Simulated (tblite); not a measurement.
# CH7AlO (SMILES C[OH+][AlH3-]) at GFN2-xTB

Aim: the electronic atomisation energy of CH7AlO at GFN2-xTB, from 5 runs. 

The results are computed with tblite 0.8.0.

13 further runs of the same task are left out: 13 set aside as unsound or not needed.

## (1) The structure to begin with

The species is CH7AlO (10 atoms), meant as a singlet with charge 0. SMILES: `C[OH+][AlH3-]`. Geometry: optimised at GFN2-xTB.

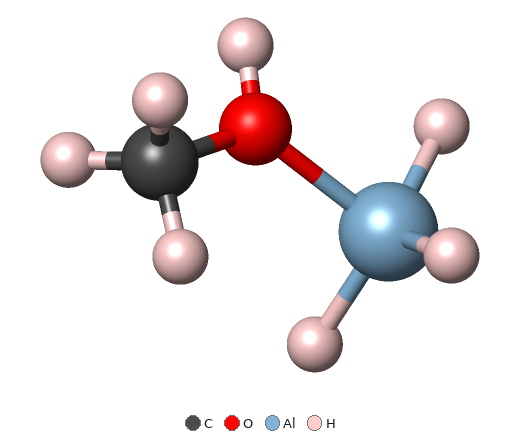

The structure, seen from a chosen angle (carbon dark grey, oxygen red, aluminium light blue, hydrogen pink).

## (2) The harmonic vibrations at GFN2-xTB

input.xyz reads:

```xyz
10

C     -1.056846     0.554316    -0.671409
O      0.230557    -0.030972    -0.555667
Al     1.031716    -0.594449     1.043350
H     -0.991625     1.564268    -1.079983
H     -1.711055    -0.060378    -1.292101
H     -1.455289     0.598523     0.340178
H      0.673429    -0.116083    -1.406971
H     -0.018290    -1.663376     1.521662
H      1.055493     0.762547     1.838159
H      2.325109    -1.065597     0.265682
```

job.py reads:

```python
import json
import numpy as np
from tblite.interface import Calculator
from tblite.interface import symbols_to_numbers
from ase.data import atomic_masses

symbols = list(map(str, np.loadtxt("input.xyz", skiprows=2, usecols=0, dtype=str, ndmin=1)))
numbers = np.array(symbols_to_numbers(symbols))
positions = np.loadtxt("input.xyz", skiprows=2, usecols=(1, 2, 3), ndmin=2) / 0.52917721

xtb = Calculator("GFN2-xTB", numbers, positions, charge=0, uhf=0)
xtb.set("verbosity", 0)
xtb.set("accuracy", 0.01)
sp = xtb.singlepoint()
h = 0.005  # bohr
n = positions.size
H, D = np.zeros((n, n)), np.zeros((n, 3))
for a in range(n):
    g, d = [], []
    for sign in (1, -1):
        x = positions.ravel().copy()
        x[a] += sign * h
        xtb.update(x.reshape(-1, 3))
        y = xtb.singlepoint()
        g.append(y.get('gradient').ravel())
        d.append(y.get('dipole'))
    H[a], D[a] = (g[0] - g[1]) / (2 * h), (d[0] - d[1]) / (2 * h)
mass = np.repeat(atomic_masses[numbers], 3)
H = (H + H.T) / 2 / np.sqrt(np.outer(mass, mass))
# project out translations and rotations
com = positions - atomic_masses[numbers] @ positions / atomic_masses[numbers].sum()
T = [np.tile(v, len(numbers)) for v in np.eye(3)] + [np.cross(com, v).ravel() for v in np.eye(3)]
U, sv, _ = np.linalg.svd((np.array(T) * np.sqrt(mass)).T)
Q = U[:, (sv > 1e-3 * sv.max()).sum():]
w, V = np.linalg.eigh(Q.T @ H @ Q)
freq = np.sign(w) * np.sqrt(np.abs(w)) * 5140.487
inten = (((Q @ V).T / np.sqrt(mass)) @ D) ** 2
inten = inten.sum(axis=1) * 974.88
print(f"E = {sp.get('energy'):.8f} Eh, max gradient {np.abs(sp.get('gradient')).max():.2e} Eh/bohr")
print("mode   frequency/cm^-1   IR/(km/mol)")
for i, (v, s) in enumerate(zip(freq, inten), 1):
    print(f"{i:4d} {v:14.2f} {s:14.3f}")
zpe = freq[freq > 0].sum() / 2 / 219474.63
print(f"imaginary modes: {(freq < -10).sum()}, zero-point energy {zpe:.6f} Eh = {zpe * 627.5095:.4f} kcal/mol")
out = {k: np.asarray(sp.get(k)).tolist() for k in ("energy", "gradient", "charges", "dipole", "orbital-energies", "orbital-occupations")}
out.update(symbols=symbols, positions=(positions * 0.529177210903).tolist(), frequencies=freq.tolist(), intensities=inten.tolist(), zpe=zpe)
json.dump(out, open("results.json", "w"))
```

Started as:

```sh
$ python job.py
```

Output:

```text
E = -10.86625809 Eh, max gradient 2.95e-05 Eh/bohr
mode   frequency/cm^-1   IR/(km/mol)
   1          69.56          0.868
   2          82.07          6.902
   3         158.33          0.652
   4         380.19          5.520
   5         405.60         91.145
   6         432.79         25.368
   7         498.69         21.151
   8         769.60        309.913
   9         775.70        540.940
  10         788.92        428.414
  11        1000.85         98.216
  12        1040.30         26.875
  13        1130.87          0.872
  14        1245.64         61.234
  15        1398.80          3.738
  16        1461.38          9.333
  17        1462.28          5.212
  18        1625.87        326.327
  19        1653.96        471.769
  20        1667.53        160.442
  21        2994.48         17.370
  22        2996.51         15.787
  23        3044.78          1.732
  24        3477.67         43.408
imaginary modes: 0, zero-point energy 0.069626 Eh = 43.6911 kcal/mol
```

Wall time 0.37 s (1 thread of Intel Xeon at 2.70GHz, shared host).

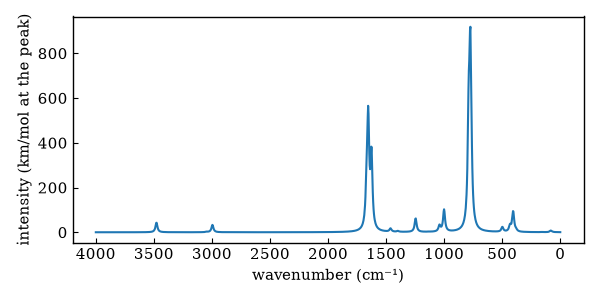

Harmonic infrared spectrum, unscaled, lines broadened by 10 cm⁻¹.

## (3) The Al atom: a single-point energy at GFN2-xTB

run.py reads:

```python
"""GFN2-xTB single point with ASE"""
import json
import numpy as np
from ase import Atoms
from ase.units import Bohr
from tblite.ase import TBLite
from ase.units import Hartree
from ase.units import Debye

atoms = Atoms(["Al"], positions=Bohr * np.array([
    [0.000000, 0.000000, 0.000000],
]))
start = atoms.get_positions()

atoms.calc = TBLite(
    method="GFN2-xTB",
    multiplicity=2,
    accuracy=0.1,
    spin_polarization=1.0,
)
print(f"Energy: {atoms.get_potential_energy() / Hartree:.6f} Eh")
print(f"Dipole: {np.linalg.norm(atoms.get_dipole_moment()) / Debye:.4f} D")
print("Charges:", np.round(atoms.get_charges(), 4))
json.dump(dict(energy=atoms.get_potential_energy(), forces=atoms.get_forces().tolist(), dipole=atoms.get_dipole_moment().tolist(), charges=atoms.get_charges().tolist(),
               symbols=atoms.get_chemical_symbols(), start=start.tolist(), final=atoms.positions.tolist()), open("results.json", "w"))
```

Run the same way, it converges to -0.91232 Eh (log not shown).

## (4) The C atom: a single-point energy at GFN2-xTB

input.xyz reads:

```xyz
1

C      0.000000     0.000000     0.000000
```

run.py reads:

```python
"""GFN2-xTB single point"""
import json
import numpy as np
from tblite.interface import Calculator
from tblite.interface import symbols_to_numbers

symbols = list(map(str, np.loadtxt("input.xyz", skiprows=2, usecols=0, dtype=str, ndmin=1)))
numbers = np.array(symbols_to_numbers(symbols))
positions = np.loadtxt("input.xyz", skiprows=2, usecols=(1, 2, 3), ndmin=2) / 0.529177210903

calc = Calculator("GFN2-xTB", numbers, positions, charge=0, uhf=2)
calc.set("accuracy", 0.1)
calc.add("spin-polarization", 1.0)
wfn = calc.singlepoint()

print(f"Energy: {wfn.get('energy') * 2625.4996:.8f} kJ/mol")
eps = np.atleast_2d(wfn.get("orbital-energies")) * 27.211386
occ = np.atleast_2d(wfn.get("orbital-occupations"))
filled = occ.sum(axis=0) if eps.shape[0] == 1 else occ[0]
homo = np.nonzero(filled > 0.5)[0].max()
print(f"HOMO {eps[0, homo]:.4f} eV")
if homo + 1 < eps.shape[1]:
    print(f"LUMO {eps[0, homo + 1]:.4f} eV, gap {eps[0, homo + 1] - eps[0, homo]:.4f} eV")
mu = wfn.get("dipole") * 2.541746
print(f"Dipole moment: {np.linalg.norm(mu):.4f} D, components " + " ".join(f"{c:.4f}" for c in mu))
q = wfn.get("charges")
print("Charges:", " ".join(f"{s}{i + 1}={c:+.4f}" for i, (s, c) in enumerate(zip(symbols, q))))
out = {k: np.asarray(wfn.get(k)).tolist() for k in ("energy", "gradient", "charges", "dipole", "orbital-energies", "orbital-occupations")}
out.update(symbols=symbols, positions=(positions * 0.529177210903).tolist())
json.dump(out, open("results.json", "w"))
```

Started as:

```sh
$ python run.py
```

Output:

```text
------------------------------------------------------------
  cycle        total energy    energy error   density error
------------------------------------------------------------
      1     -1.838646371365  -1.8386464E+00   5.2223297E-01
      2     -1.838646371365   0.0000000E+00   3.1333978E-01
      3     -1.838646371365   0.0000000E+00   1.8798507E-05
      4     -1.838646371365   0.0000000E+00   8.7722993E-14
------------------------------------------------------------

 total:                                   0.001 sec
Energy: -4827.36531256 kJ/mol
HOMO -14.1114 eV
Dipole moment: 0.0000 D, components 0.0000 0.0000 0.0000
Charges: C1=+0.0000
```

Wall time 0.16 s (1 thread of Intel Xeon at 2.70GHz, shared host).

## (5) The H atom: a single-point energy at GFN2-xTB

job.py reads:

```python
import json
import numpy as np
from tblite.interface import Calculator
from tblite.interface import symbols_to_numbers

geometry = """
H      0.000000     0.000000     0.000000
"""
lines = [l.split() for l in geometry.strip().splitlines()]
symbols = [l[0] for l in lines]
numbers = np.array(symbols_to_numbers(symbols))
positions = np.array([l[1:4] for l in lines], float) / 0.5291772

calc = Calculator("GFN2-xTB", numbers, positions, charge=0, uhf=1)
calc.set("verbosity", 0)
calc.set("accuracy", 0.1)
calc.add("spin-polarization", 1.0)
res = calc.singlepoint()

print(f"Energy: {res.get('energy') * 627.5095:.8f} kcal/mol")
eps = np.atleast_2d(res.get("orbital-energies")) * 27.211386
occ = np.atleast_2d(res.get("orbital-occupations"))
filled = occ.sum(axis=0) if eps.shape[0] == 1 else occ[0]
homo = np.nonzero(filled > 0.5)[0].max()
print("  MO   occupation   energy/eV")
for i in range(max(0, homo - 4), min(eps.shape[1], homo + 5)):
    print(f"{i + 1:4d} {filled[i]:10.4f} {eps[0, i]:12.4f}")
mu = res.get("dipole") * 2.541746
print(f"Dipole moment: {np.linalg.norm(mu):.4f} D, components " + " ".join(f"{c:.4f}" for c in mu))
q = res.get("charges")
print("Charges:", " ".join(f"{s}{i + 1}={c:+.4f}" for i, (s, c) in enumerate(zip(symbols, q))))
out = {k: np.asarray(res.get(k)).tolist() for k in ("energy", "gradient", "charges", "dipole", "orbital-energies", "orbital-occupations")}
out.update(symbols=symbols, positions=(positions * 0.529177210903).tolist())
json.dump(out, open("results.json", "w"))
```

Run the same way, it converges to -0.42930 Eh (log not shown).

## (6) The O atom: a single-point energy at GFN2-xTB

calc.py reads:

```python
"""GFN2-xTB single point with ASE"""
import json
import numpy as np
from ase import Atom, Atoms
from tblite.ase import TBLite
from ase.units import kJ, mol as mol_
from ase.units import Debye

mol = Atoms([
    Atom("O", (0.000000, 0.000000, 0.000000)),
])
start = mol.get_positions()

mol.calc = TBLite(
    method="GFN2-xTB",
    charge=0,
    multiplicity=3,
    accuracy=0.1,
    spin_polarization=1.0,
)
print(f"E: {mol.get_potential_energy() / (kJ / mol_):.6f} kJ/mol")
print(f"Dipole: {np.linalg.norm(mol.get_dipole_moment()) / Debye:.4f} D")
print("Charges:", np.round(mol.get_charges(), 4))
json.dump(dict(energy=mol.get_potential_energy(), forces=mol.get_forces().tolist(), dipole=mol.get_dipole_moment().tolist(), charges=mol.get_charges().tolist(),
               symbols=mol.get_chemical_symbols(), start=start.tolist(), final=mol.positions.tolist()), open("results.json", "w"))
```

Run the same way, it converges to -3.82331 Eh (log not shown).

## (7) What came out

At GFN2-xTB:

```
                                     quantity         value
                       molecule: total energy  -10.86626 Eh
                      molecule: dipole moment        5.65 D
                        molecule: HOMO energy     -10.17 eV
                        molecule: LUMO energy      -3.98 eV
                      molecule: HOMO–LUMO gap       6.18 eV
           molecule: largest force on an atom    0.002 eV/Å
         molecule: lowest harmonic wavenumber       70 cm⁻¹
        molecule: highest harmonic wavenumber     3478 cm⁻¹
                  molecule: zero-point energy  182.8 kJ/mol
                        Al atom: total energy   -0.91232 Eh
                       Al atom: dipole moment        0.00 D
            Al atom: largest force on an atom    0.000 eV/Å
                         C atom: total energy   -1.83865 Eh
                        C atom: dipole moment        0.00 D
C atom: HOMO energy (as the program lists it)     -14.11 eV
             C atom: largest force on an atom    0.000 eV/Å
                         H atom: total energy   -0.42930 Eh
                        H atom: dipole moment        0.00 D
H atom: HOMO energy (as the program lists it)     -12.66 eV
             H atom: largest force on an atom    0.000 eV/Å
                         O atom: total energy   -3.82331 Eh
                        O atom: dipole moment        0.00 D
             O atom: largest force on an atom    0.000 eV/Å
                electronic atomisation energy     35.019 eV
```

What this shows: Taking the molecule apart into free atoms costs 35.02 eV (808 kcal/mol), before zero-point energy and without spin-orbit coupling. Tight-binding and semi-empirical models aren't fitted to free atoms, so this value can be far from the true one. All 24 modes (molecule) are real, so the shape is a minimum at this level. Mulliken charges (molecule) run from -0.27 on O2 to +0.34 on Al3.
